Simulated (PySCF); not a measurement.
**M06-2X/SBKJC (core potential) run of SiH2 (SMILES [H][Si][H])**

Aim: the vertical ionisation energy of SiH2 at M06-2X/SBKJC (core potential), from 2 runs. Input form: a Python script.

The calculation is run with PySCF 2.14.0.

9 further runs of the same task are left out: 9 set aside as unsound or not needed.

**1. Starting point**

SiH2 has 3 atoms, charge 0, and is taken as a singlet. As SMILES, `[H][Si][H]`. Geometry: relaxed at GFN2-xTB.

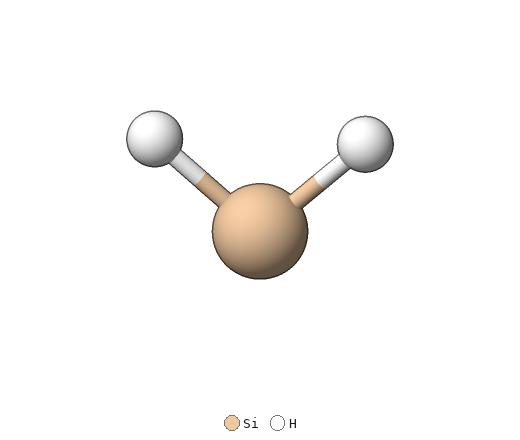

The structure, seen from a chosen angle (silicon light orange, hydrogen white).

**2. A single-point energy at M06-2X/SBKJC (core potential)**

input.py reads:

```python
# SiH2
from pyscf import gto, dft

mol = gto.M(
    atom=[
    ('Si', (0.005220, -0.008160, -0.655700)),
    ('H', (1.110230, -0.020010, 0.337410)),
    ('H', (-1.115450, 0.028170, 0.318290)),
],
    ecp={'Si': 'sbkjc'},
    spin=0,
    charge=0,
    verbose=3,
    max_memory=1860,
    basis='sbkjc',
)

mf = dft.RKS(mol, xc='m06-2x')
mf.conv_tol = 1e-10
mf.grids.level = 5
mf.kernel()
if not mf.converged:
    mf = mf.newton().run(mf.mo_coeff, mf.mo_occ)

e_tot = mf.e_tot
print('E(%s) = %.9f' % ('M06-2X', e_tot))
```

Run with:

```
$ OMP_NUM_THREADS=1 python input.py
```

The log of the run:

```text
converged SCF energy = -4.92437803234644
E(M06-2X) = -4.924378032
```

Run time: 1.1 s. Hardware: 1 thread of Arm Neoverse V2, shared host; peak memory 0.16 GiB.

**3. The doublet cation at the same level**

run.py reads:

```python
from pyscf import gto, dft

mol = gto.M(
    atom='Si 0.005220 -0.008160 -0.655700; H 1.110230 -0.020010 0.337410; H -1.115450 0.028170 0.318290',
    ecp={'Si': 'sbkjc'},
    verbose=3,
    max_memory=1860,
    spin=1,
    charge=1,
    basis='sbkjc',
)

mf = dft.UKS(mol, xc='m06-2x')
mf.conv_tol = 1e-10
mf.grids.level = 5
mf.kernel()
if not mf.converged:
    mf = mf.newton().run(mf.mo_coeff, mf.mo_occ)

e_tot = mf.e_tot
print(f'total energy: {e_tot:.8f} hartree')
```

Run with:

```
$ OMP_NUM_THREADS=1 python run.py
```

The log of the run:

```text
converged SCF energy = -4.58817780886881  <S^2> = 0.75113252  2S+1 = 2.0011322
total energy: -4.58817781 hartree
```

Wall time 2.1 s (1 thread of Arm Neoverse V2, shared host); peak memory 0.17 GiB.

**4. Results**

At M06-2X/SBKJC (core potential):

| quantity | value |
| --- | --- |
| singlet SiH2: total energy | -4.92438 Eh |
| singlet SiH2: dipole moment | 1.52 D |
| singlet SiH2: HOMO energy | -7.35 eV |
| singlet SiH2: LUMO energy | -2.35 eV |
| singlet SiH2: HOMO–LUMO gap | 5.00 eV |
| doublet cation: total energy | -4.58818 Eh |
| doublet cation: HOMO energy (highest over α and β) | -16.48 eV |
| doublet cation: LUMO energy (lowest over α and β) | -11.26 eV |
| doublet cation: ⟨S²⟩ | 0.751 |
| vertical ionisation energy (to the doublet cation) | 9.148 eV |

In words: Removing an electron at fixed nuclei costs 9.15 eV (883 kJ/mol). −ε(HOMO) before ionisation, 7.35 eV, is 1.80 eV below this ionisation energy. Mulliken charges (doublet cation) run from +0.05 on H3 to +0.89 on Si1; they depend strongly on the basis.
